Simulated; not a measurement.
# Changing one interface of Au/MgO/Ag, part 3 of 6

The clean Au/MgO/Ag junction against two with a changed interface. The lower electrode is Au fcc(111), the upper one Ag fcc(111); the barrier is MgO rock salt(111) (O and Mg faces). In the first transport cell, after relaxation, the nearest pair of electrode and barrier is Au–O at 2.10 Å, along the normal, at the lower face and Ag–Mg at 2.68 Å, along the normal, at the upper one. Added layers are forced onto the same net, whatever their own spacing. All share a net of side 3.005 Å, which strains the lower electrode by +2.2 %, the upper one by +2.4 % and the barrier by +0.0 %, against typed lattice constants near PBE's. The first steps treat the bulk electrodes alone.

PBE DFT, plane waves, PAW files (the session's first sound run).

So far. Step 4 (Relaxation, 14 atoms, spin none, start network): The largest force component on a free atom ends at 0.024 eV/Å. The work functions of the outer faces are 5.08 and 4.36 eV.

## Step 5: Transmission over a wide range of energy, inserted clean, atomic planes in the barrier 6

This step: PBE DFT, plane waves, PAW files; ballistic transmission by layer matching between semi-infinite leads.

System of this step: Au/MgO/Ag. The cell holds 22 atoms: 8 Au, 3 O, 3 Mg and 8 Ag. Cell: a = 3.005 Å, b = 3.005 Å, c = 57.361 Å, α = 90.0°, β = 90.0°, γ = 120.0°. Regions: left electrode, 8 atoms (8 Au); barrier, 6 atoms (3 O and 3 Mg); right electrode, 8 atoms (8 Ag). Vacuum lies along c.

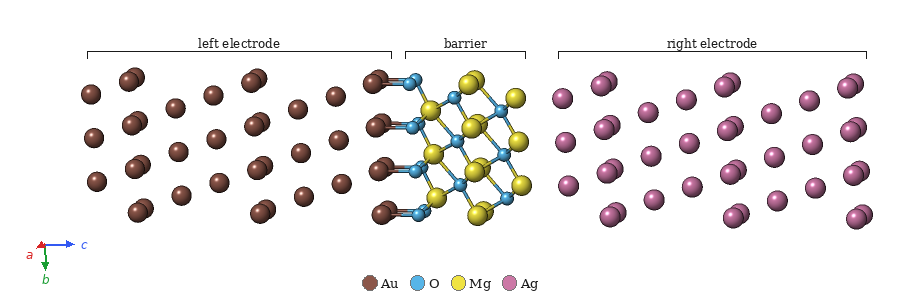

The cell of this step (gold brown, oxygen blue, magnesium yellow, silver pink). 1×3×1 cells are drawn. Some periodic images of atoms are drawn too.

The relaxed core is set between ideal electrode layers (this cell holds 6 atomic planes between the electrodes; where that differs from the relaxed slab, whole periods were copied in or cut out without a new relaxation), which the solver continues as semi-infinite leads. A wide energy window on a coarse mesh (18×18) shows where the Fermi level lies against the barrier's bands; the projected density of states shows how far the metals' states reach in.

Input file input.yaml:

```yaml
crystal:
  lattice:
    - [3.005, 0.0, 0.0]
    - [-1.5025, 2.6024063384, 0.0]
    - [0.0, 0.0, 57.3612391973]
  atoms:
    - { symbol: Au, position: [0.66666667, 0.33333333, 0.1220336258] }
    - { symbol: Au, position: [0.0, 0.0, 0.1626287117] }
    - { symbol: Au, position: [0.33333333, 0.66666667, 0.2032237977] }
    - { symbol: Au, position: [0.66666667, 0.33333333, 0.2438188836] }
    - { symbol: Au, position: [0.0, 0.0, 0.2844139695] }
    - { symbol: Au, position: [0.33333333, 0.66666667, 0.3250090554] }
    - { symbol: Au, position: [0.66666667, 0.33333333, 0.3656041413] }
    - { symbol: Au, position: [0.0, 0.0, 0.4054079104] }
    - { symbol: O, position: [0.0, 0.0, 0.4419693266] }
    - { symbol: Mg, position: [0.33333333, 0.66666667, 0.4571498564] }
    - { symbol: O, position: [0.66666667, 0.33333333, 0.4836635928] }
    - { symbol: Mg, position: [0.0, 0.0, 0.5007879905] }
    - { symbol: O, position: [0.33333333, 0.66666667, 0.5272064489] }
    - { symbol: Mg, position: [0.66666667, 0.33333333, 0.5446690022] }
    - { symbol: Ag, position: [0.66666667, 0.33333333, 0.5913963987] }
    - { symbol: Ag, position: [0.0, 0.0, 0.6327146592] }
    - { symbol: Ag, position: [0.33333333, 0.66666667, 0.673589945] }
    - { symbol: Ag, position: [0.66666667, 0.33333333, 0.7144652308] }
    - { symbol: Ag, position: [0.0, 0.0, 0.7553405167] }
    - { symbol: Ag, position: [0.33333333, 0.66666667, 0.7962158025] }
    - { symbol: Ag, position: [0.66666667, 0.33333333, 0.8370910884] }
    - { symbol: Ag, position: [0.0, 0.0, 0.8779663742] }
kpoints:
  mp_grid: { grid: [12, 12, 1] }
scf:
  occupations: { method: fermi_dirac, width: 0.1 }
  max_iter: 150
hamiltonian:
  xc: pbe
output:
  transmission:
    kmesh: [18, 18]
    e_range: [-3, 3]
    de: 0.1
    leads: [[3, 4], [18, 19]]
  dos: { projected: true, e_range: [-6, 5], de: 0.05 }
  write_potential: true
  write_density: true
  volumetric_format: npy
```

Launch:

```sh
$ dft run input.yaml --threads 4 --pin off --max-ram 12288MiB --backend cpu --events-out ev --progress --plain --runs-dir out
```

Numbers of over 12 decimals in the logs are rounded to 6 here.

What it wrote:

```text
[...]
Crystal: 22 atoms, lattice volume = 448.578 Å³
Basis set: ecut = 420 eV, 8483 PW (Γ)
Bands: 212, of which v1, the nominal top of the filled ones, is band 176 counted from 1 (175 counted from 0)
Symmetry: 6 space group operations
[...]
k-points: 19 of 144 (time reversal used)
[...]
SCF iter   1: F=—  HF=-173399.059488 eV  |F-HF|=—  |Δ(HF+E_count)|=         —  Δρ=1.38e-2  dr2=2.89e2  ethr=1.77e-3  ⟨swp⟩=6.0  Hψ=15098  notcnv=0  defer=231
[...]
SCF iter  11: F=-173397.681605 eV  HF=-173397.681605 eV  |F-HF|=4.31e-9  |Δ(HF+E_count)|=   7.74e-9  Δρ=7.54e-7  dr2=5.70e-9  ethr=2.84e-11  ⟨swp⟩=13.2  Hψ=16720  notcnv=0
SCF 1 converged in 11 iterations: F = -173397.681605 eV  dr2 = 5.70e-9
[...]
transmission: 195 of 1924 steps passed
transmission: 387 of 1924 steps passed
[...]
transmission: 1924 of 1924 steps passed
WARN: The output density's exchange-correlation potential varies sharply where the density is thin. Do not read a vacuum level from v_tot or v_xc, or from such a field of the output density. On a cell that repeats whose density bears no net charge and no dipole along the vacuum's axis use v_es (v_loc + v_h of the components); under efield.dipole_correction with no amplitude use v_es + v_field, which holds any externa [...]
SCF converged after 11 iterations
Free energy (F): -173397.681605 eV
[...]
Internal energy: -173397.527524 eV  (E = F + TS)
E sigma→0 (E₀):  -173397.604564 eV
Entropy (-TS):   -0.154081 eV (-7.004 meV/atom)
Fermi energy:    11.484510 eV
[...]
--- Band table (eV; the first three rows and the last of 19) ---
  k-point 0: bands = [... 172 lower, 9.4512, 9.4512, 9.5118, 9.5118, 9.6157, 9.6461, 9.6461, 10.3458, ... 32 higher]
  k-point 1: bands = [... 172 lower, 9.2458, 9.4273, 9.4328, 9.5047, 9.6595, 9.9640, 10.0668, 10.7321, ... 32 higher]
  k-point 2: bands = [... 172 lower, 9.3272, 9.5240, 9.6947, 9.7313, 9.9316, 10.3465, 10.7501, 10.8420, ... 32 higher]
  k-point 18: bands = [... 172 lower, 14.0527, 14.0625, 14.1029, 14.1546, 14.2673, 14.3065, 14.3588, 14.4447, ... 32 higher]
--- Transmission ---
  basis      : 61 plane waves across, 52 finite elements along
  points     : 37, standing for a mesh of 18 x 18
  energies   : 61 from -3.000000 to 3.000000 eV about the Fermi level, 0.100000 eV apart; the leads are filled to 0.000000 eV, and channels, transmission and decay are at 0.000000 eV
  crystal 0  : Au1, at the sites [3, 4], period 2.3286 Å, over 16.30 Å; its Hamiltonian steps by up to 34.7 meV: too much for a lead, lay more layers or, if its atoms are ordered, name the step of that order
    offset         : up to 0.0000 Å between an atom of the period and one for which it stands
    channels       : 8.240741e-1 a spin
    conductance    : none, the energies end too early or step too widely for 300 K: set another output.transmission.e_range or a lower de, or, where they end at an eighth of basis.ecutwfc, a higher one
    slowest decay  : 0.0753 /Å at (0.0000, 0.0000)
  crystal 1  : Ag1, at the sites [18, 19], period 2.3447 Å, over 16.41 Å; its Hamiltonian steps by up to 25.6 meV: too much for a lead, lay more layers or, if its atoms are ordered, name the step of that order
[...]
channels       : 8.271605e-1 a spin
[...]
slowest decay  : 0.2469 /Å at (0.4444, 0.1111)
  junction   : crystal 0 to crystal 1, 14.45 to 41.46 Å
    transmission   : 1.712605e-3 a spin
[...]
```

The job ended after 2.4 min (4 threads of Arm Neoverse V2, shared host; peak memory 3.2 GiB).

Numbers from this step:

```yaml
free_energy: -173397.6816 eV
fermi_energy: 11.48 eV
level_to_which_the_leads_are_filled: 0 eV from the Fermi level
transmission_at_the_fermi_level_a_spin_zone_mean: 0.001713
channels_of_the_lower_lead: 0.8241
channels_of_the_upper_lead: 0.8272
potential_step_in_the_lower_lead: 34.7 meV
potential_step_in_the_upper_lead: 25.6 meV
```

One spin. The transmission, zone mean by energy, zero at the Fermi level:

```
energy (eV)  transmission, zone mean
    -3.0000                    0.110
    -2.8000                   0.0727
    -2.5000                   0.0651
    -2.3000                   0.0263
    -2.0000                   0.0194
    -1.8000                   0.0211
    -1.6000                   0.0470
    -1.5000                   0.0383
    -1.3000                   0.0279
    -1.0000                   0.0213
    -0.8000                   0.0102
    -0.7000                   0.0203
    -0.5000                  0.00305
    -0.3000                  0.00316
     0.0000                  0.00171
     0.2000                  0.00132
     0.5000                  0.00111
     0.7000                   9.1e-4
     1.0000                   7.3e-4
     1.2000                   6.8e-4
     1.5000                   6.0e-4
     1.7000                   6.2e-4
     2.0000                   6.5e-4
     2.2000                   6.2e-4
     2.5000                   8.9e-4
     2.7000                   8.0e-4
     3.0000                   6.3e-4
```

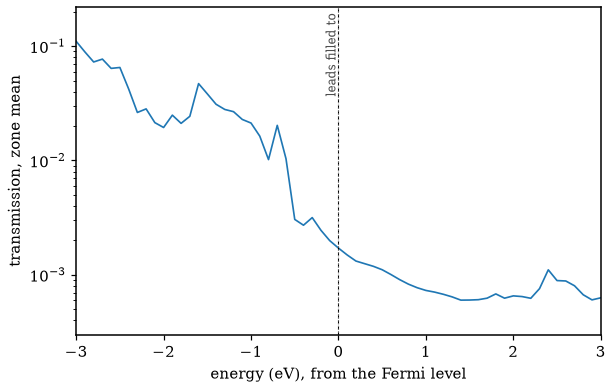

Transmission, zone mean against energy.

One spin. The open channels, zone mean by energy, zero at the Fermi level:

```
energy (eV)  lower lead  upper lead
     -3.000        1.97        2.13
     -2.500        1.78       0.392
     -2.000        2.15       0.522
     -1.500       0.577       0.614
     -1.000       0.670       0.670
     -0.500       0.827       0.781
      0.000       0.824       0.827
      0.500       0.917       0.917
      1.000       0.880       0.880
      1.500       0.944       0.880
      2.000       0.852       0.870
      2.500       0.870       0.759
      3.000        1.01       0.667
```

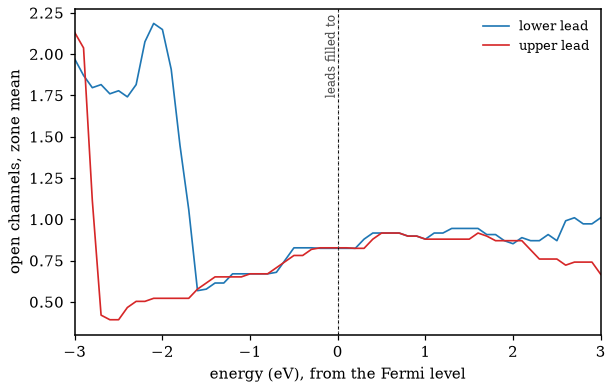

Open channels, zone mean, plotted against energy.

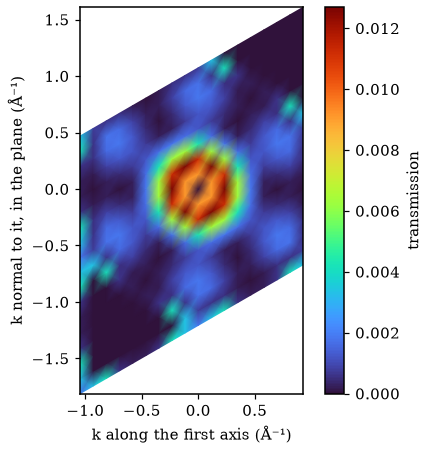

Transmission over k1 and k2. At 0.0000 eV from the Fermi level.

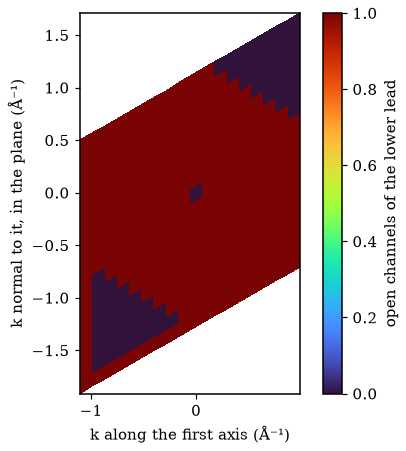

Open channels of the lower lead over k1 and k2. At 0.0000 eV from the Fermi level.

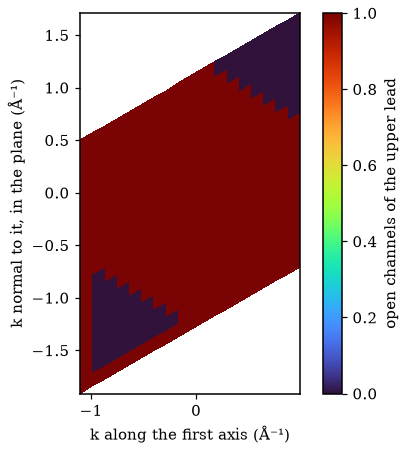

Open channels of the upper lead over k1 and k2. At 0.0000 eV from the Fermi level.

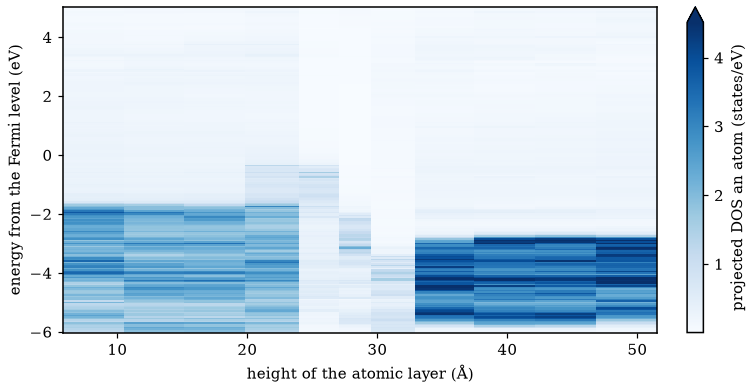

Projected DOS an atom over height of the atomic layer and energy from the Fermi level. Layers: Au Au Au Au Au Au Au Au O Mg O Mg O Mg Ag Ag Ag Ag Ag Ag Ag Ag; projections on atoms miss part of the total, and the computed bands can run out at the top of the range; a column is the mean of 2 neighbouring layers, the last of those left over.

At the Fermi level the transmission is 0.0017, as a zone mean for one spin on this coarse mesh. At the Fermi level the layers of this cell's barrier hold from 9.9e-4 to 0.22 states an eV and atom. In the worse lead the potential repeats within 35 meV, which the program flags as too much for a lead, so G carries that doubt.

## Step 6: Conductance on a fine mesh, inserted clean, atomic planes in the barrier 6

The conductance needs T(E) within ten thermal energies of the Fermi level, on steps under 1.5 kT, and a finer mesh (36×36), since the current can rest on few wavevectors.

Edit input.yaml of step 5 so:

```diff
@@ -37,9 +37,5 @@
   transmission:
-    kmesh: [18, 18]
-    e_range: [-3, 3]
-    de: 0.1
+    kmesh: [36, 36]
+    e_range: [-0.26, 0.27]
+    de: 0.0375
     leads: [[3, 4], [18, 19]]
-  dos: { projected: true, e_range: [-6, 5], de: 0.05 }
-  write_potential: true
-  write_density: true
-  volumetric_format: npy
```

What it wrote:

```text
[...]
Crystal: 22 atoms, lattice volume = 448.578 Å³
Basis set: ecut = 420 eV, 8483 PW (Γ)
Bands: 212, of which v1, the nominal top of the filled ones, is band 176 counted from 1 (175 counted from 0)
Symmetry: 6 space group operations
[...]
k-points: 19 of 144 (time reversal used)
[...]
SCF iter   1: F=—  HF=-173399.059488 eV  |F-HF|=—  |Δ(HF+E_count)|=         —  Δρ=1.38e-2  dr2=2.89e2  ethr=1.77e-3  ⟨swp⟩=6.0  Hψ=15098  notcnv=0  defer=231
[...]
SCF iter  11: F=-173397.681605 eV  HF=-173397.681605 eV  |F-HF|=4.31e-9  |Δ(HF+E_count)|=   7.74e-9  Δρ=7.54e-7  dr2=5.70e-9  ethr=2.84e-11  ⟨swp⟩=13.2  Hψ=16720  notcnv=0
SCF 1 converged in 11 iterations: F = -173397.681605 eV  dr2 = 5.70e-9
[...]
transmission: 522 of 5207 steps passed
transmission: 1043 of 5207 steps passed
[...]
transmission: 5207 of 5207 steps passed
SCF converged after 11 iterations
Free energy (F): -173397.681605 eV
[...]
Internal energy: -173397.527524 eV  (E = F + TS)
E sigma→0 (E₀):  -173397.604564 eV
Entropy (-TS):   -0.154081 eV (-7.004 meV/atom)
Fermi energy:    11.484510 eV
[...]
--- Band table (eV; the first three rows and the last of 19) ---
  k-point 0: bands = [... 172 lower, 9.4512, 9.4512, 9.5118, 9.5118, 9.6157, 9.6461, 9.6461, 10.3458, ... 32 higher]
  k-point 1: bands = [... 172 lower, 9.2458, 9.4273, 9.4328, 9.5047, 9.6595, 9.9640, 10.0668, 10.7321, ... 32 higher]
  k-point 2: bands = [... 172 lower, 9.3272, 9.5240, 9.6947, 9.7313, 9.9316, 10.3465, 10.7501, 10.8420, ... 32 higher]
  k-point 18: bands = [... 172 lower, 14.0527, 14.0625, 14.1029, 14.1546, 14.2673, 14.3065, 14.3588, 14.4447, ... 32 higher]
--- Transmission ---
  basis      : 61 plane waves across, 41 finite elements along
  points     : 127, standing for a mesh of 36 x 36
  filling    : by the input's occupations and mesh, since the crystals that have channels conduct as metals do. If one of these is a semiconductor, that mesh has misplaced its level
[...]
filled         : 24.4 meV under the level at which it is neutral
    channels       : 8.541667e-1 a spin
    conductance    : 8.4555e14 S/m² at 300 K; may be off by some 0.0 % by where its bands' edges are placed, 2.6 % from the k-mesh, 0.0 % from the distance to neutral
    slowest decay  : 0.0577 /Å at (0.0278, 0.0000)
[...]
filled         : 61.7 meV under the level at which it is neutral
    channels       : 8.595679e-1 a spin
[...]
slowest decay  : 0.2462 /Å at (0.4444, 0.1111)
  junction   : crystal 0 to crystal 1, 14.45 to 41.46 Å
    transmission   : 1.738857e-3 a spin
    conductance    : 1.7182e12 S/m² at 300 K (1.7031e12 on every other point, 1.7192e12 on every other energy)
    error estimate : 0.1 % from the energy spacing and 0.0 % from band edges of the leads and from resonances (wavevectors taken as independent; lower de), 8.4 % from the k-mesh, 10.4 % from the steps of its leads' Hamiltonians or their offsets (lay more layers), 6.6 % from the distance to neutral
    resistance     : 5.8082e-1 Ω µm² beyond half of each lead's own
```

Wall time 2.2 min (4 threads); peak memory 2.8 GiB.

This step gave:

```yaml
transmission_at_the_fermi_level_a_spin_zone_mean: 0.001739
channels_of_the_lower_lead: 0.8542
channels_of_the_upper_lead: 0.8596
ballistic_conductance_of_the_lower_lead: 8.46e14 S/m²
ballistic_conductance_of_the_upper_lead: 8.44e14 S/m²
junction_conductance: 1.72e12 S/m²
error_estimates_by_source_in_the_log_s_order: 0.1, 0, 8.4, 10.4, 6.6 %
resistance_area_product_beyond_the_leads: 0.5808 Ω um²
```

One spin. Transmission, zone mean against energy, zero at the Fermi level:

```
energy (eV)  transmission, zone mean
     -0.260                  0.00254
     -0.223                  0.00235
     -0.185                  0.00217
     -0.147                  0.00201
     -0.110                  0.00191
     -0.072                  0.00184
     -0.035                  0.00179
      0.003                  0.00174
      0.040                  0.00167
      0.077                  0.00159
      0.115                  0.00152
      0.152                  0.00144
      0.190                  0.00140
      0.228                  0.00135
      0.265                  0.00131
```

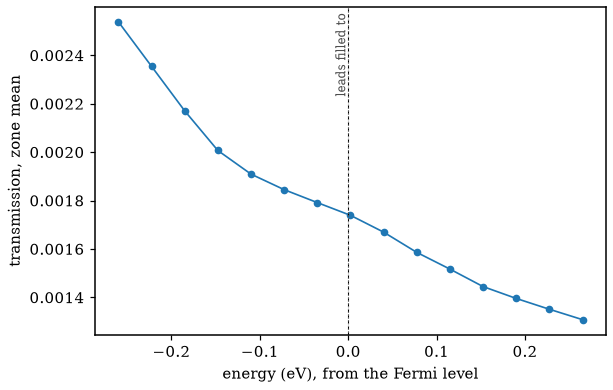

Transmission, zone mean against energy.

One spin. Table of open channels, zone mean by energy, zero at the Fermi level:

```
energy (eV)  lower lead  upper lead
     -0.260       0.794       0.790
     -0.223       0.794       0.799
     -0.185       0.822       0.809
     -0.147       0.831       0.818
     -0.110       0.845       0.832
     -0.072       0.854       0.832
     -0.035       0.854       0.841
      0.003       0.854       0.860
      0.040       0.854       0.860
      0.077       0.850       0.860
      0.115       0.850       0.860
      0.152       0.845       0.859
      0.190       0.859       0.859
      0.228       0.868       0.854
      0.265       0.873       0.854
```

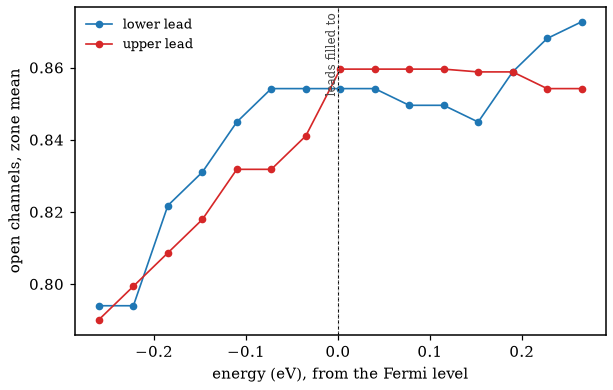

Open channels, zone mean against energy.

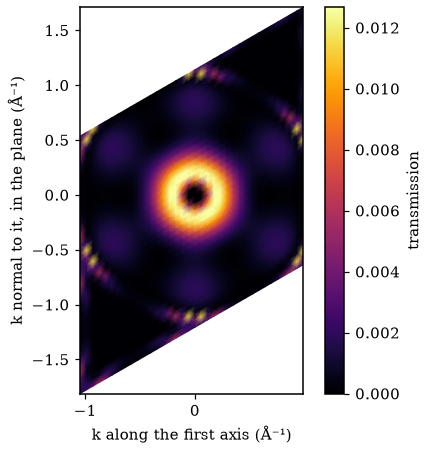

Transmission over k1 and k2. At 0.0025 eV from the Fermi level.

G = 1.7e12 S/m² (1/G = 0.582 Ω µm²). The largest error estimate is 10 %, from the leads' potential steps. In the worse lead the potential repeats within 35 meV, which the program flags as too much for a lead, so G carries that doubt. By hand, Landauer's formula with T at one energy: G = (e²/h) ΣT / A = 3.874e-5 S × 0.00348 / 7.820 Å² = 1.7e12 S/m², with T summed over both spins. The printed value averages T over the Fermi window and is 1.00 times this.

(Continued in part 4 of 6.)

[Logs are printed without paths, hosts, clocks, repeated set-up lines and the standing remarks that a program may print on its own settings, such as how far it seeks lower states.]

[Hosts, paths, dates, database ids (printed as entryN), source tags and the programs' standing remarks are cut or masked in the printed files.]
